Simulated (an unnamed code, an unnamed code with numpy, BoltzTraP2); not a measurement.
## LuAlP2 (invented, CuAu-ordered zincblende type): Seebeck coefficient, 600 K against p-type doping, fitted and tested on a withheld row

System: LuAlP2 (invented, CuAu-ordered zincblende type), 1 Al, 1 Lu and 2 P in the cell, space group P-4m2. Cell as run: a = 4.022, b = 4.022, c = 5.988 Å, angles 90.0, 90.0, 90.0°, 4 atoms. From the study “Band extrema and thermoelectric coefficients of LuAlP2 (invented, CuAu-ordered zincblende type)”.

Method: DFT PBEsol, scalar-relativistic, plane waves, PAW (unnamed code). Settings shared by all rows: cutoff 420 eV. Semilocal functionals usually give gaps that are too small, and light masses that are too light along with them. Spin–orbit coupling is left out, which can shift and split bands of the heavier elements. The structure was built on a prototype and is not known to exist; its stability against other structures was not tested.

Boltzmann transport in rigid bands with a constant relaxation time, without phonon drag. Mean of the diagonal.

Results; the value marked ? is withheld:

```tsv
p-type doping (cm⁻³)	Seebeck coefficient, 600 K (μV/K)
1.000e17	637.9
1.000e18	700.4
3.000e18	608.8
1.000e19	505.7
3.000e19	412.0
1.000e20	?
3.000e20	224.9
1.000e21	145.4
```

Q: Choose a law, fit it, and give the withheld Seebeck coefficient, 600 K (p-type doping = 1.000e20 cm⁻³).

**Law.** For a non-degenerate semiconductor the Seebeck coefficient moves by (k/e) ln 10 = 198 μV/K for each decade of carriers, a straight line in log10 n. Only rows with |S| over 200 μV/K (a picked bound, near the onset of degeneracy) and past any maximum of |S| are used. In symbols, S = c0 + c1 log10 n, with Seebeck coefficient, 600 K in μV/K.

**Fit.** Least squares on 4 rows: the means are 19.3578 for log10 n and 437.85 for the value; the sums about the means are Sxx = 2.17065 and Sxy = -416.264. So c1 = Sxy/Sxx = -191.77 and c0 = 437.85 − c1 × 19.3578 = 4150.08.

```tsv
p-type doping (cm⁻³)	log10 n	computed	fit	computed − fit
3.000e18	18.477	608.8	606.75	2.05
1.000e19	19	505.7	506.45	-0.75
3.000e19	19.477	412.0	414.98	-2.98
3.000e20	20.477	224.9	223.21	1.69
```

The slope is -192 μV/K a decade, 97 % of the non-degenerate 198.

**Prediction.** At p-type doping = 1.000e20 cm⁻³, log10 n = 20, so the law predicts 314.68 μV/K. The computed value is 311.3 μV/K, 3.38 below the prediction (1.1 % of it). The row lies between fitted rows, so this is an interpolation. The miss is 1.7 times the rms residual of the fit, 2.03.

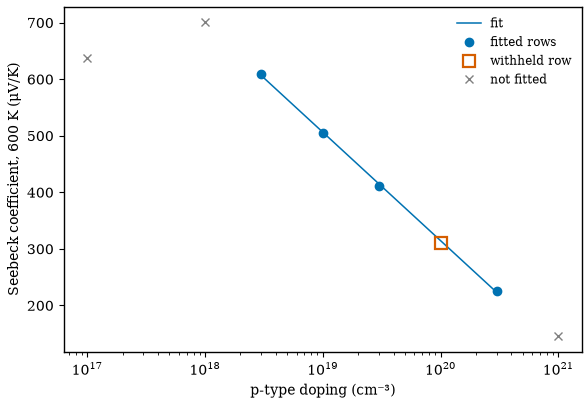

The rows, the fitted law and the withheld row.

Wall times in the study that this comes from, which may hold more runs than are used here (unnamed code, PBEsol, LuAlP2, 4 atoms, cutoff 420 eV), all on 2 threads of Intel Xeon Platinum 8488C (Sapphire Rapids), shared host:

| run | k-mesh | dense mesh | runs | wall time |
| --- | --- | --- | --- | --- |
| SCF | 4×4×4 | – | 1 | 1.7 s |
| cell relaxation | 6×6×4 | – | 1 | 15 s |
| cell relaxation | 8×8×6 | – | 2 | 11 to 24 s each |
| SCF | 8×8×6 | – | 2 | 5.9 s each |
| SCF, dense-mesh levels and bands, from a saved state | 8×8×6 | 14×14×10 | 1 | 18 s |
| SCF and states at listed k-points, from a saved state | 8×8×6 | – | 1 | 17 s |

[Launcher and loader lines and one remark on files are left out of these logs.]

[Logs are printed without paths, hosts, clocks, repeated set-up lines and the standing remarks that a program may print on its own settings, such as how far it seeks lower states.]

[Hosts, paths, dates, database ids (printed as entryN), source tags and the programs' standing remarks are cut or masked in the printed files.]
